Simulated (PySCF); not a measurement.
# HBe···NO: magnetic exchange

What do calculations give for the magnetic exchange of HBe···NO?

Computed with PySCF 2.14.0 and routines of our own; the level stands in each step. Atoms count from 0.

## 1. The starting structure

4 atoms, charge 0, high-spin multiplicity 3; geometry from: GFN2-xTB fragments, placed rigidly.

The system (radical pair): HBe···NO. The radical centres are 4.34 Å apart, face to face; the spin sites are atoms 0, 1 (1 unpaired) and atoms 2, 3 (1 unpaired).

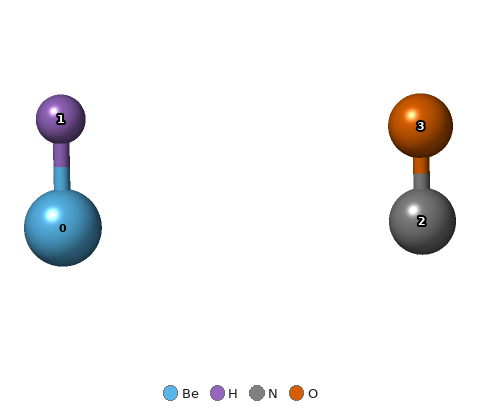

The starting geometry (beryllium blue, hydrogen purple, nitrogen grey, oxygen orange); sticks join atoms by distance alone.

## 2. Magnetic exchange: CASSCF and SC-NEVPT2/def2-TZVP (2,2)

Job settings and geometry (Å):

```
{"job": {"kind": "cas", "basis": "def2-TZVP", "active": "magnetic", "zfs": true}, "charge": 0, "high_spin_multiplicity": 3, "spin_sites": [[[0, 1], 1], [[2, 3], 1]]}
Be     0.616900    -0.000000    -2.171000
H     -0.695200     0.000000    -2.171000
N      0.616900    -0.000000     2.171000
O     -0.538600    -0.000000     2.171000
```

Level: CASSCF and SC-NEVPT2/def2-TZVP spin states, gas phase.

Command:

```sh
OMP_NUM_THREADS=1 python exch_run.py task.json out
```

One launch serves the whole session: the jobs run in the order shown.

The program printed:

```text
start orbitals: natural orbitals of the high-spin HF determinant (converged)
active space: 2 electrons in 2 orbitals, 9 closed; orbitals optimised for multiplicities 3 1
macro   0  E = -144.4440443153  dE =  0.000e+00  |g| = 3.115e-02
macro   1  E = -144.4441960214  dE = -1.517e-04  |g| = 1.133e-02
macro   2  E = -144.4442270075  dE = -3.099e-05  |g| = 7.186e-03
macro   3  E = -144.4442317880  dE = -4.780e-06  |g| = 5.010e-03
macro   4  E = -144.4442346890  dE = -2.901e-06  |g| = 2.161e-03
macro   5  E = -144.4442358559  dE = -1.167e-06  |g| = 9.046e-04
macro   6  E = -144.4442361062  dE = -2.504e-07  |g| = 5.237e-04
macro   7  E = -144.4442361801  dE = -7.391e-08  |g| = 1.391e-04
CASSCF converged, mean energy = -144.4442361801
2S+1 = 3  root 0  E(CAS) = -144.44424595  E(NEVPT2) = -144.90939977  occupations 1.000 1.000
2S+1 = 1  root 0  E(CAS) = -144.44422641  E(NEVPT2) = -144.90938523  occupations 1.000 1.000
2S+1 = 1  root 1  E(CAS) = -144.07704615  E(NEVPT2) = -144.66500745  occupations 2.000 0.000
2S+1 = 1  root 2  E(CAS) = -144.04410127  E(NEVPT2) = -144.66285548  occupations 2.000 0.000
D(spin-spin) = -0.0272 cm-1, E/D = 0.004
D(spin-orbit) = 0.0000 cm-1, D(total) = -0.0272 cm-1, E/D = 0.004
```

Run time: 1.4 s. Hardware: 1 thread of Arm Neoverse V1, shared host.

The zero-field D of this run is left out: a site is a ²Π radical whose second π component lies outside the active space, so the spin-orbit part is missed.

In short:

```tsv
quantity	value
J (CASSCF)	2 cm⁻¹
J (NEVPT2)	2 cm⁻¹
low less high spin (NEVPT2)	0.0 kcal/mol
diradical index y0	1.00
```

Mulliken spin populations of the high-spin state:

```tsv
atom	value (e)
Be0	0.98
H1	0.02
N2	0.76
O3	0.24
```

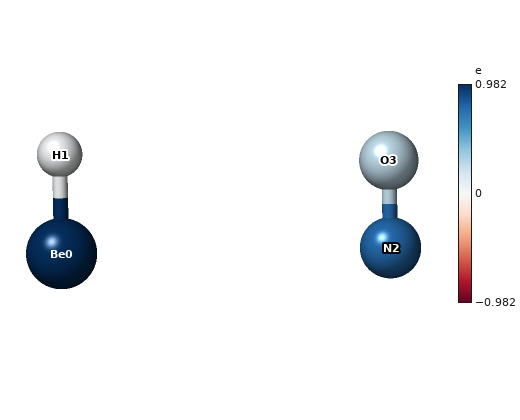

Mulliken spin populations of the high-spin state, as colours on the atoms.

## 3. Magnetic exchange: HF/def2-TZVP

Job settings and geometry (Å):

```
{"job": {"kind": "bs", "xc": "HF", "basis": "def2-TZVP", "rks": true}, "charge": 0, "high_spin_multiplicity": 3, "spin_sites": [[[0, 1], 1], [[2, 3], 1]]}
Be     0.616900    -0.000000    -2.171000
H     -0.695200     0.000000    -2.171000
N      0.616900    -0.000000     2.171000
O     -0.538600    -0.000000     2.171000
```

With the program's defaults for keys left out, this is: HF/def2-TZVP high-spin, broken-symmetry and restricted single points, gas phase.

The program printed:

```text
high-spin state, multiplicity 3
final grid: 38600 points
cycle   1  E = -144.3528425314  dE =  4.869e-02  |g| = 3.913e-01  |ddm| = 1.245e+00
cycle   2  E = -144.4145440041  dE = -6.170e-02  |g| = 2.830e-01  |ddm| = 4.188e-01
cycle   3  E = -144.4445306530  dE = -2.999e-02  |g| = 7.676e-02  |ddm| = 1.486e-01
cycle   4  E = -144.4498635182  dE = -5.333e-03  |g| = 2.868e-02  |ddm| = 8.963e-02
cycle   5  E = -144.4515395183  dE = -1.676e-03  |g| = 1.100e-02  |ddm| = 6.647e-02
cycle   6  E = -144.4518822922  dE = -3.428e-04  |g| = 5.675e-03  |ddm| = 2.782e-02
cycle   7  E = -144.4519854061  dE = -1.031e-04  |g| = 3.314e-03  |ddm| = 1.512e-02
cycle   8  E = -144.4520270275  dE = -4.162e-05  |g| = 2.673e-03  |ddm| = 7.828e-03
cycle   9  E = -144.4520572381  dE = -3.021e-05  |g| = 2.516e-03  |ddm| = 4.970e-03
cycle  10  E = -144.4521310126  dE = -7.377e-05  |g| = 2.256e-03  |ddm| = 1.303e-02
cycle  11  E = -144.4522386067  dE = -1.076e-04  |g| = 1.922e-03  |ddm| = 2.245e-02
cycle  12  E = -144.4523601345  dE = -1.215e-04  |g| = 1.086e-03  |ddm| = 3.681e-02
cycle  13  E = -144.4523922636  dE = -3.213e-05  |g| = 9.792e-04  |ddm| = 2.436e-02
cycle  14  E = -144.4523921204  dE =  1.432e-07  |g| = 3.204e-04  |ddm| = 1.641e-03
cycle  15  E = -144.4523936965  dE = -1.576e-06  |g| = 2.329e-04  |ddm| = 5.983e-03
cycle  16  E = -144.4523937326  dE = -3.601e-08  |g| = 7.738e-05  |ddm| = 2.598e-04
cycle  17  E = -144.4523937378  dE = -5.210e-09  |g| = 3.042e-05  |ddm| = 1.904e-04
converged SCF energy = -144.4523937378

broken-symmetry state, M_S = 0, start: spins of the second site flipped
final grid: 38600 points
cycle   1  E = -144.4507403588  dE = -6.696e-03  |g| = 3.663e-02  |ddm| = 6.245e-02
cycle   2  E = -144.4516530610  dE = -9.127e-04  |g| = 1.526e-02  |ddm| = 2.514e-02
cycle   3  E = -144.4519238225  dE = -2.708e-04  |g| = 6.451e-03  |ddm| = 1.946e-02
cycle   4  E = -144.4519686370  dE = -4.481e-05  |g| = 4.499e-03  |ddm| = 5.412e-03
cycle   5  E = -144.4520242533  dE = -5.562e-05  |g| = 3.161e-03  |ddm| = 7.645e-03
cycle   6  E = -144.4520601097  dE = -3.586e-05  |g| = 2.695e-03  |ddm| = 5.424e-03
cycle   7  E = -144.4521028476  dE = -4.274e-05  |g| = 2.400e-03  |ddm| = 7.312e-03
cycle   8  E = -144.4521459642  dE = -4.312e-05  |g| = 2.220e-03  |ddm| = 7.838e-03
cycle   9  E = -144.4522760229  dE = -1.301e-04  |g| = 1.738e-03  |ddm| = 2.816e-02
cycle  10  E = -144.4523639456  dE = -8.792e-05  |g| = 1.289e-03  |ddm| = 2.851e-02
cycle  11  E = -144.4523952779  dE = -3.133e-05  |g| = 6.804e-04  |ddm| = 1.929e-02
cycle  12  E = -144.4523998619  dE = -4.584e-06  |g| = 4.467e-04  |ddm| = 1.182e-02
cycle  13  E = -144.4524001208  dE = -2.590e-07  |g| = 6.685e-05  |ddm| = 2.065e-03
cycle  14  E = -144.4524001439  dE = -2.304e-08  |g| = 2.366e-05  |ddm| = 6.606e-04
cycle  15  E = -144.4524001446  dE = -7.157e-10  |g| = 7.548e-06  |ddm| = 5.750e-05
converged SCF energy = -144.4524001446

<S^2> high spin = 2.0634, broken symmetry = 1.0643
E(HS) - E(BS) = 1.41 cm-1
J_noodleman = -1.41 cm-1
J_unprojected = -0.70 cm-1
J_yamaguchi = -1.41 cm-1

restricted closed-shell singlet
final grid: 38600 points
cycle   1  E = -143.7877026689  dE =  2.849e-01  |g| = 1.101e+00  |ddm| = 1.949e+00
cycle   2  E = -140.4728858654  dE =  3.315e+00  |g| = 2.463e+00  |ddm| = 2.611e+00
cycle   3  E = -144.0710027375  dE = -3.598e+00  |g| = 5.008e-01  |ddm| = 2.457e+00
cycle   4  E = -144.0943968147  dE = -2.339e-02  |g| = 6.700e-01  |ddm| = 1.882e+00
cycle   5  E = -144.1695278290  dE = -7.513e-02  |g| = 4.818e-01  |ddm| = 2.356e-01
cycle   6  E = -144.2436946401  dE = -7.417e-02  |g| = 2.926e-01  |ddm| = 3.412e-01
cycle   7  E = -144.2832147556  dE = -3.952e-02  |g| = 3.437e-02  |ddm| = 4.486e-01
cycle   8  E = -144.2839635694  dE = -7.488e-04  |g| = 1.214e-02  |ddm| = 6.725e-02
cycle   9  E = -144.2841752962  dE = -2.117e-04  |g| = 3.294e-03  |ddm| = 4.172e-02
cycle  10  E = -144.2842061774  dE = -3.088e-05  |g| = 1.997e-03  |ddm| = 1.796e-02
cycle  11  E = -144.2842086267  dE = -2.449e-06  |g| = 1.005e-03  |ddm| = 5.323e-03
cycle  12  E = -144.2842089915  dE = -3.648e-07  |g| = 3.486e-04  |ddm| = 1.490e-03
cycle  13  E = -144.2842090433  dE = -5.183e-08  |g| = 5.928e-05  |ddm| = 5.867e-04
cycle  14  E = -144.2842090459  dE = -2.504e-09  |g| = 9.041e-06  |ddm| = 1.599e-04
converged SCF energy = -144.2842090459
```

It took 0.8 s on 1 thread of Arm Neoverse V1, shared host.

From this job:

```tsv
quantity	value
J (Yamaguchi)	-1 cm⁻¹
low less high spin, projected	0.0 kcal/mol
closed shell less high spin (no spin gap: the broken-symmetry state lies far lower)	105.5 kcal/mol
```

## 4. Magnetic exchange: M06-2X/def2-TZVP

Job settings and geometry (Å):

```
{"job": {"kind": "bs", "xc": "M06-2X", "grid": 2, "basis": "def2-TZVP", "rks": true}, "charge": 0, "high_spin_multiplicity": 3, "spin_sites": [[[0, 1], 1], [[2, 3], 1]]}
Be     0.616900    -0.000000    -2.171000
H     -0.695200     0.000000    -2.171000
N      0.616900    -0.000000     2.171000
O     -0.538600    -0.000000     2.171000
```

With the program's defaults for keys left out, this is: M06-2X/def2-TZVP high-spin, broken-symmetry and restricted single points, gas phase.

The program printed:

```text
high-spin state, multiplicity 3
final grid: 38600 points
cycle   1  E = -145.1355286228  dE = -1.367e-02  |g| = 6.944e-02  |ddm| = 2.104e-01
cycle   2  E = -145.1357260168  dE = -1.974e-04  |g| = 9.406e-02  |ddm| = 1.119e-01
cycle   3  E = -145.1390693430  dE = -3.343e-03  |g| = 2.187e-02  |ddm| = 4.854e-02
cycle   4  E = -145.1394890743  dE = -4.197e-04  |g| = 1.060e-02  |ddm| = 1.763e-02
cycle   5  E = -145.1397990454  dE = -3.100e-04  |g| = 8.187e-03  |ddm| = 3.270e-02
cycle   6  E = -145.1398747656  dE = -7.572e-05  |g| = 2.790e-03  |ddm| = 1.419e-02
cycle   7  E = -145.1399011239  dE = -2.636e-05  |g| = 8.718e-04  |ddm| = 8.702e-03
cycle   8  E = -145.1399019283  dE = -8.043e-07  |g| = 2.575e-04  |ddm| = 1.322e-03
cycle   9  E = -145.1399020075  dE = -7.922e-08  |g| = 6.422e-05  |ddm| = 5.484e-04
cycle  10  E = -145.1399020132  dE = -5.720e-09  |g| = 1.825e-05  |ddm| = 1.101e-04
converged SCF energy = -145.1399020132

broken-symmetry state, M_S = 0, start: spins of the second site flipped
final grid: 38600 points
cycle   1  E = -145.1397598749  dE = -1.991e-03  |g| = 1.280e-02  |ddm| = 7.071e-02
cycle   2  E = -145.1398934816  dE = -1.336e-04  |g| = 4.639e-03  |ddm| = 1.609e-02
cycle   3  E = -145.1399093415  dE = -1.586e-05  |g| = 3.776e-03  |ddm| = 8.187e-03
cycle   4  E = -145.1399213924  dE = -1.205e-05  |g| = 1.867e-03  |ddm| = 6.851e-03
cycle   5  E = -145.1399247037  dE = -3.311e-06  |g| = 7.189e-04  |ddm| = 3.028e-03
cycle   6  E = -145.1399261877  dE = -1.484e-06  |g| = 7.134e-04  |ddm| = 1.700e-03
cycle   7  E = -145.1399266230  dE = -4.353e-07  |g| = 2.006e-04  |ddm| = 7.682e-04
cycle   8  E = -145.1399267615  dE = -1.385e-07  |g| = 4.813e-05  |ddm| = 6.195e-04
cycle   9  E = -145.1399267658  dE = -4.225e-09  |g| = 1.326e-05  |ddm| = 1.161e-04
converged SCF energy = -145.1399267658

<S^2> high spin = 2.0051, broken symmetry = 1.0050
E(HS) - E(BS) = 5.43 cm-1
J_noodleman = -5.43 cm-1
J_unprojected = -2.72 cm-1
J_yamaguchi = -5.43 cm-1

restricted closed-shell singlet
final grid: 38600 points
cycle   1  E = -140.6831990867  dE =  4.118e+00  |g| = 2.241e+00  |ddm| = 2.676e+00
cycle   2  E = -138.6140801552  dE =  2.069e+00  |g| = 4.366e+00  |ddm| = 3.490e+00
cycle   3  E = -141.1189933054  dE = -2.505e+00  |g| = 2.445e+00  |ddm| = 1.364e+00
cycle   4  E = -144.6618502847  dE = -3.543e+00  |g| = 8.614e-01  |ddm| = 2.674e+00
cycle   5  E = -144.7106047267  dE = -4.875e-02  |g| = 8.032e-01  |ddm| = 5.589e-01
cycle   6  E = -144.9672792024  dE = -2.567e-01  |g| = 3.224e-01  |ddm| = 8.255e-01
cycle   7  E = -144.9158930364  dE =  5.139e-02  |g| = 5.349e-01  |ddm| = 1.330e+00
cycle   8  E = -144.9291335386  dE = -1.324e-02  |g| = 4.813e-01  |ddm| = 1.107e-01
cycle   9  E = -144.9819038187  dE = -5.277e-02  |g| = 3.797e-01  |ddm| = 1.835e-01
cycle  10  E = -145.0465983570  dE = -6.469e-02  |g| = 1.692e-01  |ddm| = 3.410e-01
cycle  11  E = -145.0516976684  dE = -5.099e-03  |g| = 1.329e-01  |ddm| = 5.094e-02
cycle  12  E = -145.0552126323  dE = -3.515e-03  |g| = 1.002e-01  |ddm| = 4.176e-02
cycle  13  E = -145.0593108704  dE = -4.098e-03  |g| = 3.153e-02  |ddm| = 8.486e-02
cycle  14  E = -145.0596905353  dE = -3.797e-04  |g| = 1.241e-02  |ddm| = 2.372e-02
cycle  15  E = -145.0597584714  dE = -6.794e-05  |g| = 2.828e-03  |ddm| = 1.920e-02
cycle  16  E = -145.0597621960  dE = -3.725e-06  |g| = 2.959e-04  |ddm| = 3.891e-03
cycle  17  E = -145.0597621719  dE =  2.408e-08  |g| = 3.849e-04  |ddm| = 3.487e-04
cycle  18  E = -145.0597622422  dE = -7.031e-08  |g| = 2.339e-05  |ddm| = 4.892e-04
cycle  19  E = -145.0597622426  dE = -3.686e-10  |g| = 3.661e-06  |ddm| = 5.460e-05
converged SCF energy = -145.0597622426
```

Run time: 10 s. Hardware: 1 thread of Arm Neoverse V1, shared host; peak memory 0.29 GiB.

From this job:

```tsv
quantity	value
J (Yamaguchi)	-5 cm⁻¹
low less high spin, projected	0.0 kcal/mol
closed shell less high spin (no spin gap: the broken-symmetry state lies far lower)	50.3 kcal/mol
```

## 5. Magnetic exchange: CASSCF and SC-NEVPT2/def2-TZVP (4,4)

Job settings and geometry (Å):

```
{"job": {"kind": "cas", "basis": "def2-TZVP", "active": "natural", "max": 6, "thr": 0.008, "zfs": false}, "charge": 0, "high_spin_multiplicity": 3, "spin_sites": [[[0, 1], 1], [[2, 3], 1]]}
Be     0.616900    -0.000000    -2.171000
H     -0.695200     0.000000    -2.171000
N      0.616900    -0.000000     2.171000
O     -0.538600    -0.000000     2.171000
```

Level: CASSCF and SC-NEVPT2/def2-TZVP spin states, gas phase.

The program printed:

```text
start orbitals: natural orbitals of the high-spin HF determinant (converged)
active space: 4 electrons in 4 orbitals, 8 closed; orbitals optimised for multiplicities 3 1
macro   0  E = -144.4802622732  dE =  0.000e+00  |g| = 1.481e-01
macro   1  E = -144.4841699301  dE = -3.908e-03  |g| = 5.334e-02
macro   2  E = -144.4845153902  dE = -3.455e-04  |g| = 1.458e-02
macro   3  E = -144.4845543558  dE = -3.897e-05  |g| = 5.466e-03
macro   4  E = -144.4845680391  dE = -1.368e-05  |g| = 3.933e-03
macro   5  E = -144.4845729891  dE = -4.950e-06  |g| = 2.369e-03
macro   6  E = -144.4845738515  dE = -8.624e-07  |g| = 6.515e-04
macro   7  E = -144.4845739151  dE = -6.361e-08  |g| = 1.349e-04
CASSCF converged, mean energy = -144.4845739151
2S+1 = 3  root 0  E(CAS) = -144.48458163  E(NEVPT2) = -144.90191030  occupations 1.910 1.000 1.000 0.090
2S+1 = 1  root 0  E(CAS) = -144.48456620  E(NEVPT2) = -144.90189515  occupations 1.910 1.000 1.000 0.090
```

It took 0.4 s on 1 thread of Arm Neoverse V1, shared host; peak memory 0.29 GiB.

From this job:

```tsv
quantity	value
J (CASSCF)	2 cm⁻¹
J (NEVPT2)	2 cm⁻¹
low less high spin (NEVPT2)	0.0 kcal/mol
diradical index y0	1.00
```

(Continued in part 2 of 2.)
